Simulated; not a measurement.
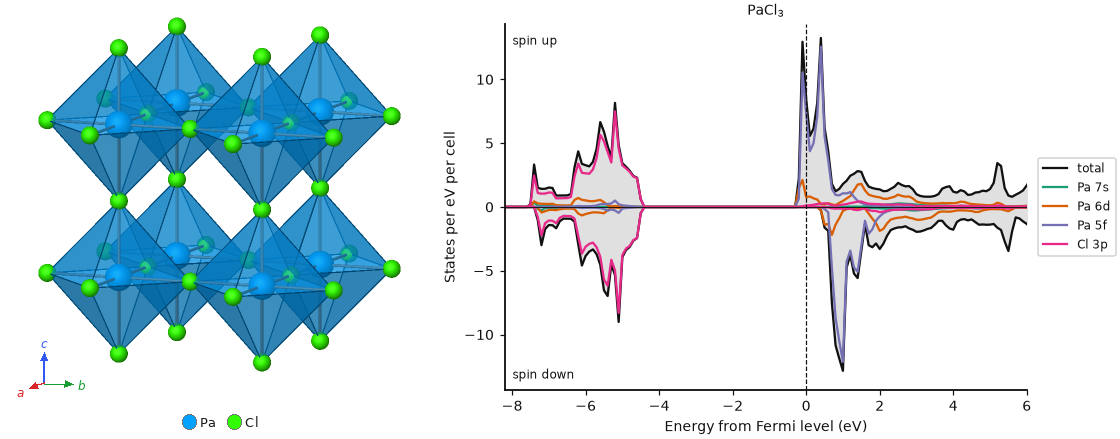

Density of states of PaCl₃, space group Pm-3m (No. 221), 4 atoms in the cell, ReO3 type, beside the structure. Level of theory: DFT PBEsol, scalar-relativistic, plane waves, PAW, spin-polarised, 6×6×6 k mesh, 420 eV cutoff. Energies are counted from the Fermi level. The partial curves are projected on Löwdin-orthogonalised atomic shells. Spin-down states are drawn negative.

It is a half-metal: only one spin has states at the Fermi level. The density of states at the Fermi level isn't well fixed here: it changes fast, and within 0.3 eV it runs from 0 to 13 per eV and cell. At the Fermi level spin up gives about 7.1 and spin down about 0 states per eV, a polarisation (up − down)/(up + down) of about 1.0. The two spin channels differ: the cell has a net moment of 2.0 μB, with spin up in the majority. Over the range shown, the centre of the Pa 5f weight lies 0.6 eV above the Fermi level, and about 15 % of the shell is filled. The centres of the two spins are 0.8 eV apart (the exchange splitting).

The structure was built from a prototype or by substitution, so it need not be a known phase. Spin-orbit coupling is left out, which matters for Pa.

Time and hardware: a run of the calculation behind this (4 atoms in its input, 3 SCF iterations) needed 20 s of wall time on 4 threads of Arm Neoverse N1, with a peak memory of 0.76 GiB. Command: `dft run input.yaml --threads 4 --pin off --max-ram 4096MiB --backend cpu --events-out ev --progress --plain --runs-dir out`. The host was shared, so the time is rough. The program was a development build.
